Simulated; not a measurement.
# Mo2CCl2 MXene monolayer in a perpendicular field

What dipole does a perpendicular field induce in the Mo2CCl2 MXene monolayer, and does the gap follow? A positive field points along +c.

Program: an electronic-structure code. Level of theory: plane-wave DFT, PBE-D3(BJ), built-in PAW. Results are calculated unless marked as measured.

### 1. Starting point

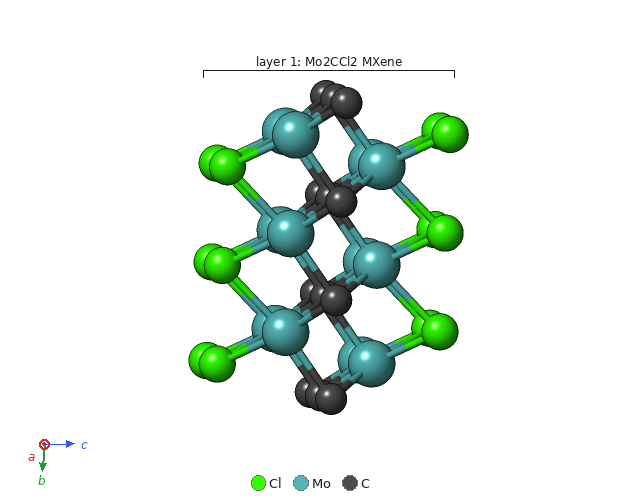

Start, viewed from the side, with the c axis across the page; chlorine green, molybdenum teal, carbon dark grey. 2×3×1 cells are drawn. Some periodic images of atoms are drawn too.

The cell holds 5 atoms: 2 Cl, 2 Mo and 1 C. Cell: a = 3.025 Å, b = 3.025 Å, c = 42.397 Å, α = 90.0°, β = 90.0°, γ = 120.0°. Vacuum lies along c.

### 2. Relaxing the slab

The starting cell is a guess, so the in-plane lattice and the atoms are relaxed first, with the slab cut off from its images along the normal.

The input, input.yaml:

```yaml
crystal:
  lattice:
    - [3.024736, 0.0, 0.0]
    - [-1.512368, 2.6194982157, 0.0]
    - [0.0, 0.0, 42.3970420757]
  atoms:
    - { symbol: Cl, position: [0.3333333333, 0.6666666667, 0.4328132129] }
    - { symbol: Mo, position: [0.6666666667, 0.3333333333, 0.4718499173] }
    - { symbol: C, position: [0.0, 0.0, 0.5] }
    - { symbol: Mo, position: [0.3333333333, 0.6666666667, 0.5281500827] }
    - { symbol: Cl, position: [0.6666666667, 0.3333333333, 0.5671867871] }
  periodic: [true, true, false]
kpoints:
  mp_grid: { grid: [12, 12, 1] }
hamiltonian:
  xc: pbe
  dispersion: d3bj
scf:
  occupations: { method: fermi_dirac, width: 0.05 }
  convergence: { dr2_threshold: 1.0e-09 }
relax:
  f_tol: 0.004
  max_steps: 90
  cell: {}
output:
  write_potential: true
  write_density: true
  volumetric_format: npy
```

Command:

```
> dft run input.yaml --threads 2 --pin off --max-ram 3072MiB --backend cpu --events-out ev --progress --plain --runs-dir out
```

Numbers of over 12 decimals in the logs are rounded to 6 here.

What it wrote:

```text
Warning: relax.cell: scf.convergence.dr2_threshold = 1e-9 eV is looser than the 2.02924441501e-10 eV advised for a relaxation that steers and ends on the stress (1e-10 eV for each atom of the cell: 5, times the square of relax.cell.stress_2d_tol = 0.05 N/m over 15.7 Å (the atoms' height at the walk's start and 5 Å past either face), 3.185e-2 GPa, over a crystal's default 0.05). What an SCF threshold leaves in a stress goes as its square root, and in the free energy as the threshold itself, and one threshold admits the most on a small cell: [figures from the program's tests cut] Set scf.convergence.dr2_threshold to 2.02924441501e-10 eV or tighter. [rest of the remark cut]
Engine: dft, aarch64-unknown-linux-gnu
Pseudopotentials: kind: paw
Pseudopotential: Cl, paw, valence charge 7, recommended cutoff 420 eV (normal), Cl.paw
Pseudopotential: Mo, paw, valence charge 14, recommended cutoff 420 eV (normal), Mo.paw
Pseudopotential: C, paw, valence charge 4, recommended cutoff 420 eV (normal), C.paw
Functional definition: PBE
  parameter kappa = 0.804
  parameter beta = 0.066725
  exchange = pbe_x(kappa = kappa, mu = beta*pi^2/3)
  correlation = pbe_c(beta = beta)
Crystal: 5 atoms, lattice volume = 335.924 Å³
Basis set: ecut = 420 eV, 6477 PW (Γ), exchange–correlation on 48×48×576 points (8 copies of the dense FFT grid, shifted against one another)
Bands: 28, of which v1, the nominal top of the filled ones, is band 23 counted from 1 (22 counted from 0)
Symmetry: 12 space group operations
Space group: P-3m1 (ITA 164), of the structure as read, at distance tolerance 7.0e-5 Å
k-points: 19 of 144
Non-local potential: Cl, projectors of the file, l = 0: 2, l = 1: 2, l = 2: 2
Non-local potential: Mo, projectors of the file, l = 0: 3, l = 1: 2, l = 2: 2, l = 3: 1
Non-local potential: C, projectors of the file, l = 0: 2, l = 1: 2, l = 2: 1
PAW form: soft (Blöchl's): semilocal exchange-correlation on the pseudo side does not see the compensation charge
PAW one-centre angular grid: Cl, 110 points (default); XC on 64 Gauss nodes
PAW one-centre angular grid: Mo, 590 points (default); XC on 64 Gauss nodes
PAW one-centre angular grid: C, 110 points (default); XC on 64 Gauss nodes
Initial density: superposition of atomic densities (neutral atoms: chi_scale 0, normalization atom), corrected by the library's trained network
Initial wavefunctions: pseudopotential atomic-orbital guess
Functional: x = pbe(κ = 0.804, μ = 0.219515), c = pbe(β = 0.066725)
SCF iter   1: F=—  HF=-12324.188063 eV  |F-HF|=—  |Δ(HF+E_count)|=         —  Δρ=6.41e-3  dr2=5.71e-1  ethr=1.77e-3  ⟨swp⟩=16.0  Hψ=4489  notcnv=0
preconditioner: auto → LDOS  [metal: Δε(μ)=0.058 eV  Ē_g=8.645 eV  σ=0.050 eV  W_gap=0.28  n_scr=26 (ndim 8)  ℏωp=11.1 eV  f_vac=0.780  D(μ)=3.66/eV (n_scr^D=18)  β→1.0]
SCF iter   2: F=—  HF=-12324.125859 eV  |F-HF|=—  |Δ(HF+E_count)|=   6.22e-2  Δρ=2.05e-3  dr2=3.24e-2  ethr=1.24e-3  ⟨swp⟩=3.3  Hψ=1041  notcnv=0
SCF iter   3: F=—  HF=-12324.124562 eV  |F-HF|=—  |Δ(HF+E_count)|=   1.30e-3  Δρ=1.49e-3  dr2=1.55e-2  ethr=7.04e-5  ⟨swp⟩=3.5  Hψ=1457  notcnv=0
SCF iter   4: F=—  HF=-12324.121394 eV  |F-HF|=—  |Δ(HF+E_count)|=   3.17e-3  Δρ=3.44e-4  dr2=6.17e-4  ethr=3.37e-5  ⟨swp⟩=3.5  Hψ=1262  notcnv=0
SCF iter   5: F=—  HF=-12324.121378 eV  |F-HF|=—  |Δ(HF+E_count)|=   1.67e-5  Δρ=8.15e-5  dr2=2.98e-5  ethr=1.34e-6  ⟨swp⟩=3.4  Hψ=1292  notcnv=0
SCF iter   6: F=—  HF=-12324.121408 eV  |F-HF|=—  |Δ(HF+E_count)|=   3.03e-5  Δρ=2.13e-5  dr2=1.42e-6  ethr=6.49e-8  ⟨swp⟩=3.9  Hψ=1283  notcnv=0
SCF iter   7: F=—  HF=-12324.121600 eV  |F-HF|=—  |Δ(HF+E_count)|=   1.92e-4  Δρ=3.73e-6  dr2=3.37e-8  ethr=3.08e-9  ⟨swp⟩=3.7  Hψ=1303  notcnv=0
SCF iter   8: F=—  HF=-12324.121600 eV  |F-HF|=—  |Δ(HF+E_count)|=   1.87e-7  Δρ=8.80e-7  dr2=2.92e-9  ethr=7.32e-11  ⟨swp⟩=3.9  Hψ=1441  notcnv=0
SCF iter   9: F=-12324.121600 eV  HF=-12324.121600 eV  |F-HF|=2.76e-9  |Δ(HF+E_count)|=   1.39e-8  Δρ=1.32e-7  dr2=2.89e-11  ethr=2.17e-12  ⟨swp⟩=13.2  Hψ=4991  notcnv=0
SCF 1 converged in 9 iterations: F = -12324.121600 eV  dr2 = 2.89e-11
  greatest PAW one-centre occupation: 0.998 electrons in one spin orbital (limit 2), on the Mo atom at site 3 (counted from 0), in its partial waves of l = 0
relax step   1: F+E_penalty+E_count = -12324.12160022 eV  Δ(F+E_penalty+E_count) = +0.000e0 eV  max|allowed force component| = 2.406e0 eV/Å  Δτ_max = 0.0000 Å  P = +15.312 N/m  Ω = 335.924 Å³  fix = [c, alpha, beta]  reactions: c +0.000 N/m  (9 SCF iters, accepted)
Crystal: 5 atoms, lattice volume = 347.863 Å³
Basis set: ecut = 420 eV, 6765 PW (Γ), exchange–correlation on 48×48×576 points (8 copies of the dense FFT grid, shifted against one another)
Initial density: handed on by an earlier stage of this run
Initial wavefunctions: those handed on with the density
iter 1 solved again at ethr=2.04e-3 eV; its pass at ethr=3.10e-3 eV (dr2=9.37e-1 eV) is discarded
SCF iter   1: F=—  HF=-12324.815172 eV  |F-HF|=—  |Δ(HF+E_count)|=         —  Δρ=9.09e-3  dr2=9.15e-1  ethr=2.04e-3  ⟨swp⟩=1.8  Hψ=4507  notcnv=0
preconditioner: auto → LDOS  [metal: Δε(μ)=0.027 eV  Ē_g=8.241 eV  σ=0.050 eV  W_gap=0.13  n_scr=26 (ndim 8)  ℏωp=10.9 eV  f_vac=0.772  D(μ)=4.36/eV (n_scr^D=20)  β→1.0]
SCF iter   2: F=—  HF=-12324.715997 eV  |F-HF|=—  |Δ(HF+E_count)|=   9.92e-2  Δρ=3.72e-3  dr2=1.69e-1  ethr=1.99e-3  ⟨swp⟩=2.3  Hψ=861  notcnv=0
SCF iter   3: F=—  HF=-12324.698064 eV  |F-HF|=—  |Δ(HF+E_count)|=   1.79e-2  Δρ=2.47e-3  dr2=6.42e-2  ethr=3.68e-4  ⟨swp⟩=3.5  Hψ=1192  notcnv=0
SCF iter   4: F=—  HF=-12324.688283 eV  |F-HF|=—  |Δ(HF+E_count)|=   9.78e-3  Δρ=7.10e-4  dr2=3.35e-3  ethr=1.40e-4  ⟨swp⟩=2.8  Hψ=1061  notcnv=0
SCF iter   5: F=—  HF=-12324.687588 eV  |F-HF|=—  |Δ(HF+E_count)|=   6.95e-4  Δρ=1.63e-4  dr2=1.06e-4  ethr=7.28e-6  ⟨swp⟩=3.5  Hψ=1204  notcnv=0
SCF iter   6: F=—  HF=-12324.687645 eV  |F-HF|=—  |Δ(HF+E_count)|=   5.74e-5  Δρ=4.62e-5  dr2=6.94e-6  ethr=2.31e-7  ⟨swp⟩=3.2  Hψ=1266  notcnv=0
SCF iter   7: F=—  HF=-12324.687640 eV  |F-HF|=—  |Δ(HF+E_count)|=   5.13e-6  Δρ=9.87e-6  dr2=2.23e-7  ethr=1.51e-8  ⟨swp⟩=3.2  Hψ=1249  notcnv=0
SCF iter   8: F=—  HF=-12324.687823 eV  |F-HF|=—  |Δ(HF+E_count)|=   1.83e-4  Δρ=2.51e-6  dr2=1.44e-8  ethr=4.85e-10  ⟨swp⟩=3.7  Hψ=1389  notcnv=0
SCF iter   9: F=-12324.687824 eV  HF=-12324.687824 eV  |F-HF|=1.76e-8  |Δ(HF+E_count)|=   1.02e-7  Δρ=5.51e-7  dr2=7.44e-10  ethr=2.17e-12  ⟨swp⟩=11.0  Hψ=5682  notcnv=0
SCF 2 converged in 9 iterations: F = -12324.687824 eV  dr2 = 7.44e-10
[...]
relax step   6: F+E_penalty+E_count = -12325.35082522 eV  Δ(F+E_penalty+E_count) = -1.415e-1 eV  max|allowed force component| = 1.029e0 eV/Å  Δτ_max = 0.0972 Å  P = +6.081 N/m  Ω = 373.825 Å³  energy of the carried Pulay correction = -4.596e-3 eV  fix = [c, alpha, beta]  reactions: c +0.000 N/m  (9 SCF iters, accepted)
relax step   7: F+E_penalty+E_count = -12325.51446033 eV  Δ(F+E_penalty+E_count) = -1.636e-1 eV  max|allowed force component| = 7.403e-1 eV/Å  Δτ_max = 0.0769 Å  P = -0.257 N/m  Ω = 396.927 Å³  energy of the carried Pulay correction = -7.165e-3 eV  fix = [c, alpha, beta]  reactions: c -0.000 N/m  (9 SCF iters, accepted)
relax step   8: F+E_penalty+E_count = -12325.58153021 eV  Δ(F+E_penalty+E_count) = -6.707e-2 eV  max|allowed force component| = 6.881e-1 eV/Å  Δτ_max = 0.1938 Å  P = -2.085 N/m  Ω = 416.125 Å³  energy of the carried Pulay correction = -9.181e-3 eV  fix = [c, alpha, beta]  reactions: c -0.000 N/m  (9 SCF iters, accepted)
relax step   9: F+E_penalty+E_count = -12325.60200988 eV  Δ(F+E_penalty+E_count) = -2.048e-2 eV  max|allowed force component| = 6.490e-1 eV/Å  Δτ_max = 0.0532 Å  P = +1.590 N/m  Ω = 400.855 Å³  energy of the carried Pulay correction = -7.586e-3 eV  fix = [c, alpha, beta]  reactions: c +0.000 N/m  (8 SCF iters, accepted)
relax step  10: F+E_penalty+E_count = -12325.61763436 eV  Δ(F+E_penalty+E_count) = -1.562e-2 eV  max|allowed force component| = 1.228e-1 eV/Å  Δτ_max = 0.0255 Å  P = -0.751 N/m  Ω = 409.090 Å³  energy of the carried Pulay correction = -8.454e-3 eV  fix = [c, alpha, beta]  reactions: c -0.000 N/m  (8 SCF iters, accepted)
relax step  11: F+E_penalty+E_count = -12325.61972162 eV  Δ(F+E_penalty+E_count) = -2.087e-3 eV  max|allowed force component| = 2.210e-2 eV/Å  Δτ_max = 0.0057 Å  P = -0.125 N/m  Ω = 406.861 Å³  energy of the carried Pulay correction = -8.221e-3 eV  fix = [c, alpha, beta]  reactions: c -0.000 N/m  (7 SCF iters, accepted)
relax step  12: F+E_penalty+E_count = -12325.61978074 eV  Δ(F+E_penalty+E_count) = -5.912e-5 eV  max|allowed force component| = 1.974e-3 eV/Å  Δτ_max = 0.0003 Å  P = -0.007 N/m  Ω = 406.609 Å³  energy of the carried Pulay correction = -8.195e-3 eV  fix = [c, alpha, beta]  reactions: c -0.000 N/m  (5 SCF iters, accepted)
relax step  13: F+E_penalty+E_count = -12325.64248500 eV  Δ(F+E_penalty+E_count) = -2.270e-2 eV  max|allowed force component| = 5.962e-3 eV/Å  Δτ_max = 0.0000 Å  P = +0.358 N/m  Ω = 406.609 Å³  fix = [c, alpha, beta]  reactions: c +0.000 N/m  stress off target by 3.58e-1 N/m on what of the cell is left free  SCF on the basis re-selected at this cell (its energy is not comparable with the rows above)  (6 SCF iters)
relax step  14: F+E_penalty+E_count = -12325.64268721 eV  Δ(F+E_penalty+E_count) = -2.022e-4 eV  max|allowed force component| = 2.923e-3 eV/Å  Δτ_max = 0.0029 Å  P = +0.024 N/m  Ω = 407.677 Å³  energy of the carried Pulay correction = -1.108e-4 eV  fix = [c, alpha, beta]  reactions: c +0.000 N/m  (6 SCF iters, accepted)
iter 1 solved again at ethr=8.48e-8 eV; its pass at ethr=3.10e-3 eV (dr2=3.90e-5 eV) is discarded
SCF iter   1: F=—  HF=-12325.642479 eV  |F-HF|=—  |Δ(HF+E_count)|=         —  Δρ=1.75e-5  dr2=3.24e-8  ethr=8.48e-8  ⟨swp⟩=6.6  Hψ=7059  notcnv=0
preconditioner: auto → LDOS  [metal: Δε(μ)=0.090 eV  Ē_g=8.131 eV  σ=0.050 eV  W_gap=0.40  n_scr=24 (ndim 8)  ℏωp=10.1 eV  f_vac=0.790  D(μ)=1.99/eV (n_scr^D=12)  β→1.0]
SCF iter   2: F=—  HF=-12325.642792 eV  |F-HF|=—  |Δ(HF+E_count)|=   3.13e-4  Δρ=1.22e-6  dr2=4.82e-9  ethr=7.04e-11  ⟨swp⟩=5.4  Hψ=1942  notcnv=0
SCF iter   3: F=-12325.642792 eV  HF=-12325.642791 eV  |F-HF|=2.70e-7  |Δ(HF+E_count)|=   2.59e-7  Δρ=4.26e-7  dr2=7.43e-10  ethr=2.17e-12  ⟨swp⟩=18.9  Hψ=5631  notcnv=0
SCF 15 converged in 3 iterations: F = -12325.642792 eV  dr2 = 7.43e-10
relax step  15: F+E_penalty+E_count = -12325.64279170 eV  Δ(F+E_penalty+E_count) = -1.045e-4 eV  max|allowed force component| = 2.876e-3 eV/Å  Δτ_max = 0.0000 Å  P = +0.024 N/m  Ω = 407.677 Å³  fix = [c, alpha, beta]  reactions: c +0.000 N/m  stress off target by 2.37e-2 N/m on what of the cell is left free  SCF on the basis re-selected at this cell (its energy is not comparable with the rows above)  (3 SCF iters)
basis re-selected at this cell: Δ(F+E_penalty+E_count) = -1.045e-4 eV, ΔP = -0.000 N/m vs the last step (what re-selecting the basis moved, of the pressure what is left beyond the Pulay correction that the steps carried, after the strain that the cell walked since its last selection, with what the two solves' SCF thresholds leave and, on support functions, any second-order correction that the steps lacked; it is no m [...]
WARN: The input density's exchange-correlation potential varies sharply where the density is thin. Do not read a vacuum level from v_tot or v_xc, or from such a field of the output density. On a cell that repeats whose density bears no net charge and no dipole along the vacuum's axis use v_es (v_loc + v_h of the components); under efield.dipole_correction with no amplitude use v_es + v_field, which holds any external [...]
SCF converged after 3 iterations
Free energy (F): -12325.642792 eV
Harris-Foulkes:  -12325.642791 eV  (|F-HF|=2.70e-7)
Internal energy: -12325.625548 eV  (E = F + TS)
E sigma→0 (E₀):  -12325.634170 eV
Entropy (-TS):   -0.017244 eV (-3.449 meV/atom)
Fermi energy:    -4.427639 eV
--- Per-component energies (eV) ---
  E_band       = -1081.977755
  E_kinetic    = 1297.416470
  E_local      = -174094.146710  (includes V_loc(G=0)·N_el)
  E_nonlocal   = 370.931997
  E_hartree    = 86197.297200
  E_xc         = -629.972806
  E_vxc        = -762.688462  (∫ρ·V_xc dr)
  E_paw        = -7820.302901  (= ΣΔE_a)
  E_vpaw       = -288.087649  (= ΣTr[D̂ρ^β])
  E_aug_tail   = 0.000263  (compensation charges beyond the density's cutoff)
  E_ewald      = 82354.709845
  E_disp       = -1.558905  (pairwise vdW)
  E_smearing   = -0.017244  (= −TS)
  E_closure    = 0.000000  (closes the sum)
  Σ components = -12325.642792   (vs F -12325.642792, Δ=0.00e0)
--- Forces (eV/Å), atoms counted from 1 ---
  atom   1  Cl    -0.00000000     0.00000000     0.00282738
  atom   2  Mo    -0.00000000    -0.00000000    -0.00287578
  atom   3  C      0.00000000     0.00000000     0.00000000
  atom   4  Mo    -0.00000000     0.00000000     0.00287578
  atom   5  Cl    -0.00000000    -0.00000000    -0.00282738
  max |Σ_I F_I| component: 5.55e-17 eV/Å
--- 2D stress c σ (N/m, compression-positive) ---
        0.023708      -0.000000       0.000000
       -0.000000       0.023708       0.000000
        0.000000       0.000000       0.000000
  P = ½ c Tr σ = 0.0237 N/m
--- Band table (eV; the first three rows and the last of 19) ---
  k-point 0: bands = [... 19 lower, -7.5394, -7.4541, -7.4541, -4.5603, -3.9042, -3.9042, -3.3649, -3.2904, ... 1 higher]
  k-point 1: bands = [... 19 lower, -7.8775, -7.2982, -7.1093, -4.6268, -4.1262, -3.8961, -3.2629, -3.2010, ... 1 higher]
  k-point 2: bands = [... 19 lower, -8.1373, -7.4310, -6.7259, -4.8350, -4.3462, -3.8785, -3.1169, -2.9738, ... 1 higher]
  k-point 18: bands = [... 19 lower, -8.4393, -6.2283, -6.0746, -6.0746, -3.4806, -3.4806, -2.9976, -1.4097, ... 1 higher]
  the weakly bound empty levels are not read free of the cell's end (no_gap_told)
--- Relaxed structure (13 steps of the walk, 12 accepted, 2 SCFs on fresh bases) ---
  F+E_penalty+E_count = -12325.64279170 eV   max|allowed force component| = 2.876e-3 eV/Å   (the final SCF, on the basis selected at the relaxed cell)
  cell:  # Å, volume = 407.6765 Å³
    - [3.332152, 0, 0]
    - [-1.666076, 2.885728, 0]
    - [0, 0, 42.3970420757]
  atoms:
    - { symbol: Cl, position: [0.333333, 0.666667, 0.436254] }
    - { symbol: Mo, position: [0.666667, 0.333333, 0.478016] }
    - { symbol: C, position: [0, 0, 0.500000] }
    - { symbol: Mo, position: [0.333333, 0.666667, 0.521984] }
    - { symbol: Cl, position: [0.666667, 0.333333, 0.563746] }
```

The job ended after 1.8 min (2 threads of Arm Neoverse V1, shared host; peak memory 0.7 GiB; 3.6 min of CPU time).

This run has no spin polarisation, although Mo can carry a moment.

Step by step:

```csv
step,energy less that of the first step (eV),largest force component (eV/Å),volume (Å³)
1,0.0000,2.4065,335.92
2,-0.5662,1.3179,347.86
3,-0.7111,1.7715,352.93
4,-0.5367,3.7052,360.33
5,-1.0877,1.2914,365.13
6,-1.2292,1.0287,373.83
7,-1.3929,0.7403,396.93
8,-1.4599,0.6881,416.13
9,-1.4804,0.6490,400.85
10,-1.4960,0.1228,409.09
11,-1.4981,0.0221,406.86
12,-1.4982,0.0020,406.61
13*,-1.5209,0.0060,406.61
14,-1.5211,0.0029,407.68
15*,-1.5212,0.0029,407.68
```

Relaxation steps marked * repeat the geometry before them on a plane-wave basis chosen anew for their cell, so energy and pressure can jump there. Relaxation step 4 was tried and not accepted.

Forces are held to the 12 operations that the run works with; a distortion that breaks them can't arise in this run.

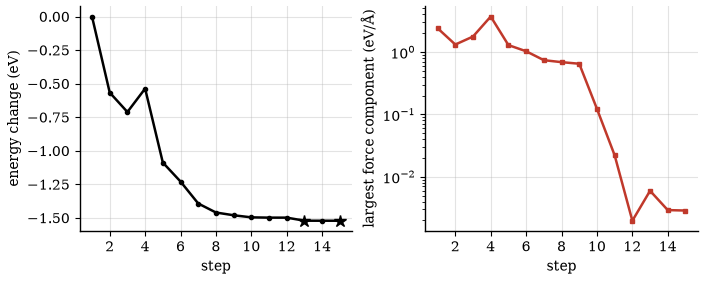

Energy and largest force along the relaxation. Stars mark steps on a basis chosen anew.

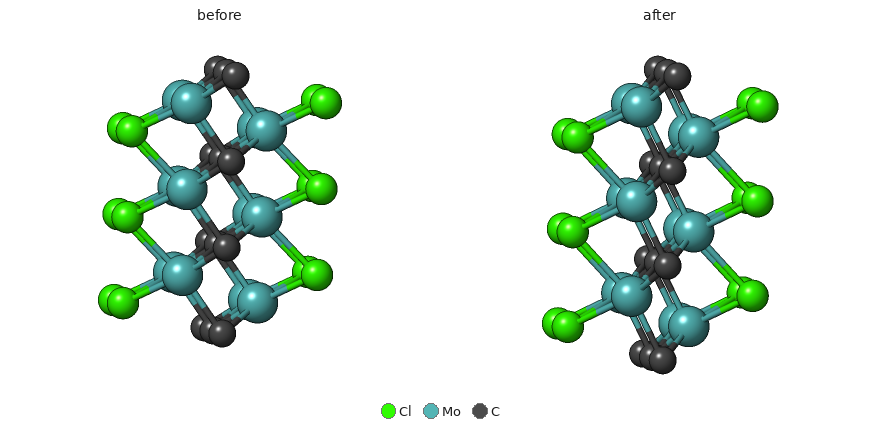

The structure before and after the relaxation, drawn at the same scale.

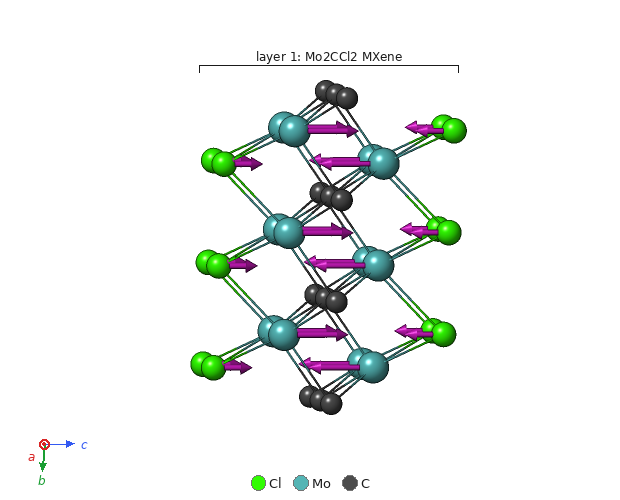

Displacements in the relaxation, exaggerated, measured against the changing cell; the longest in the cell stands for 0.26 Å. 2×3×1 cells are drawn. Some periodic images of atoms are drawn too.

```csv
cell as run,before,after,change
a (Å),3.025,3.332,+10.2 %
b (Å),3.025,3.332,+10.2 %
```

The atoms that moved most (Å, along periodic axes as changes of fractional coordinates times the final cell, across vacuum about the mean position):

```csv
atom,dx,dy,dz,length
Mo4,0.000,0.000,-0.261,0.261
Mo2,0.000,0.000,0.261,0.261
Cl1,0.000,0.000,0.146,0.146
Cl5,0.000,0.000,-0.146,0.146
```

Final coordinates:

```cif
data_structure
_symmetry_space_group_name_H-M 'P 1'
_symmetry_Int_Tables_number 1
_cell_length_a 3.3322
_cell_length_b 3.3322
_cell_length_c 42.3970
_cell_angle_alpha 90.000
_cell_angle_beta 90.000
_cell_angle_gamma 120.000
_cell_volume 407.68
loop_
_atom_site_label
_atom_site_type_symbol
_atom_site_fract_x
_atom_site_fract_y
_atom_site_fract_z
_atom_site_occupancy
Cl1 Cl 0.33333 0.66667 0.43625 1
Mo2 Mo 0.66667 0.33333 0.47802 1
C3 C 0.00000 0.00000 0.50000 1
Mo4 Mo 0.33333 0.66667 0.52198 1
Cl5 Cl 0.66667 0.33333 0.56375 1
```

Numbers from this step:

```yaml
energy_at_zero_smearing: -12325.6342 eV
```

The lattice constant a goes from 3.025 to 3.332 Å.

(Continued in part 2 of 2.)

[Logs are printed without paths, hosts, clocks, repeated set-up lines and the standing remarks that a program may print on its own settings, such as how far it seeks lower states.]

[Hosts, paths, dates, database ids (printed as entryN), source tags and the programs' standing remarks are cut or masked in the printed files.]

[Maps of the electrostatic potential energy from the program leave out the sawtooth potential of an applied field or a dipole correction, so their vacuum need not be flat; planar profiles and work functions include it.]
